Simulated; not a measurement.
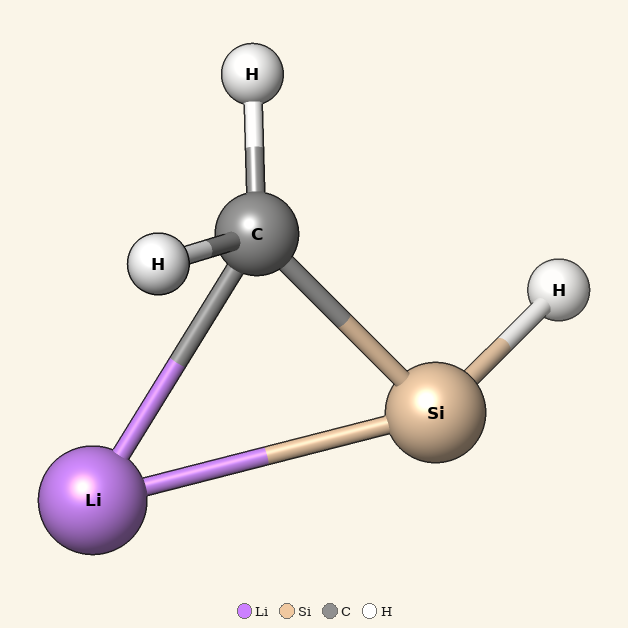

Ball-and-stick drawing of a structure.

Computed geometry: PBE0-D4/def2-TZVP optimisation. No frequency run is at hand to confirm it as a minimum.

> What is the molecular formula?

CH3LiSi, 6 atoms: 1 carbon, 3 hydrogen, 1 lithium and 1 silicon.

> Count the bonded pairs by element.

2 C–H, 1 Li–Si, 1 C–Si, 1 C–Li, 1 Si–H. Sticks follow a distance rule.

> Give the symmetry (Schoenflies symbol).

C1.

> How many sets of symmetry-equivalent atoms are there?

6: 1 Li, 1 Si, 1 C, 1 H, 1 H, 1 H.

More results for the same structure follow; atom numbers are the same in all pictures, views and colours differ.

### Geometry

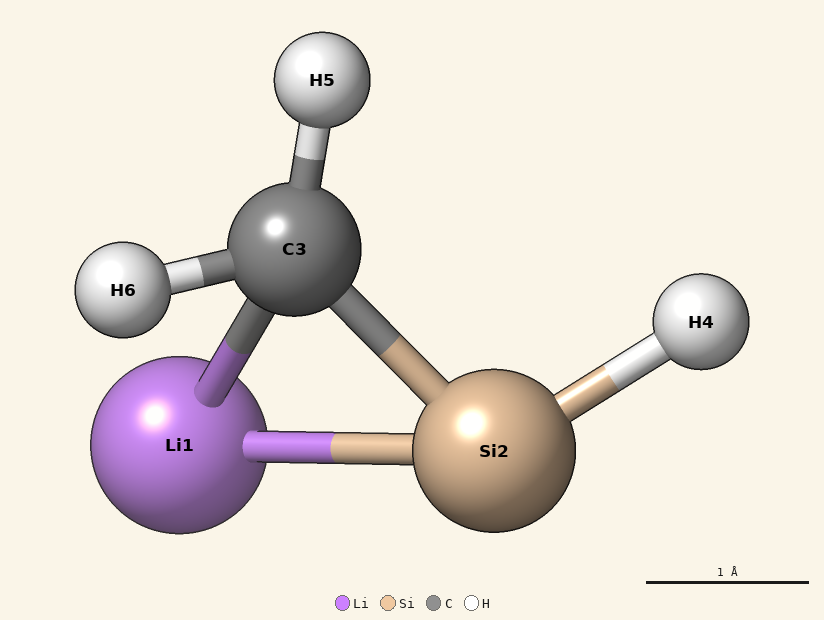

The atoms are numbered. No frequency run is at hand to confirm it as a minimum.

> Which bond is the longest?

Li1–Si2, 2.361 Å.

### Electronic properties

No frequency run is at hand to confirm it as a minimum. Level of theory: RKS PBE0-D4/def2-TZVPP.

> What is the LUMO energy (Kohn–Sham orbital)?

−1.27 eV.

> Give the HOMO energy (Kohn–Sham orbital) at this level.

−5.58 eV.

### Charges

The questions are on Mulliken charges. No frequency run is at hand to confirm it as a minimum. Method: RKS PBE0-D4/def2-TZVP.

List the Mulliken charges.

```tsv
atom	value (e)
Li1	0.65
Si2	−0.22
C3	−0.62
H4	−0.05
H5	0.14
H6	0.11
```

### Dipole moment

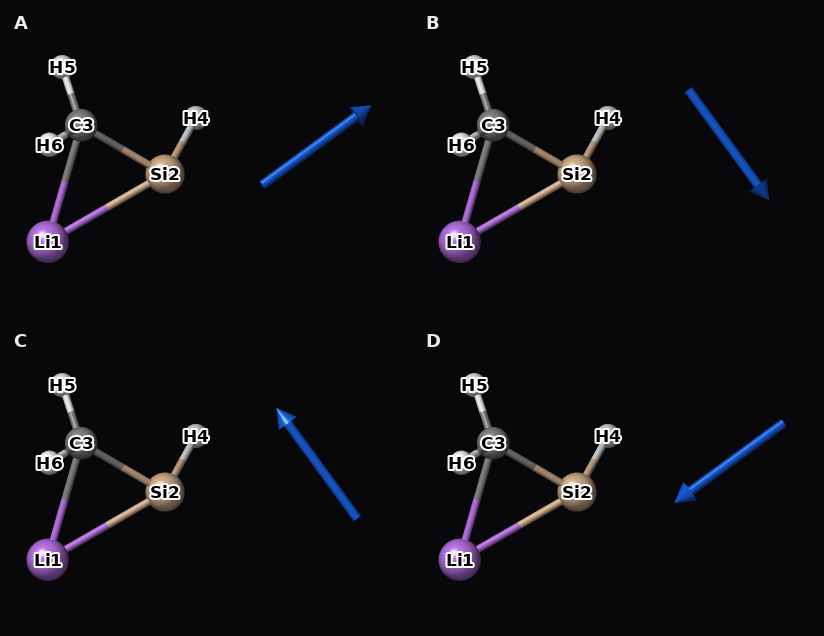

The same molecule four times, each with an arrow. No frequency run is at hand to confirm it as a minimum. Method: RKS PBE0-D4/def2-TZVP.

> Which arrow points along the dipole moment, from the negative to the positive end?

D. The dipole moment is 5.42 D; it points from the side of H4 to the side of Li1 (the outermost atoms at the two ends).

Mulliken values depend strongly on the basis set and can even reverse the polarity of a bond.

Wall time of the runs with 6 atoms in the input: PBE0-D4/def2-TZVPP, 1.4 s; PBE0-D4/def2-TZVP, 12 s. They ran on 2 threads of Intel Xeon Platinum 8259CL. Launch command: `dft run in.yaml --threads 2 --pin off --events-out ev --progress --plain --max-ram 4352MiB`. Each time covers all that its run computed. The hosts were shared, so the times are rough. The program was a development build.
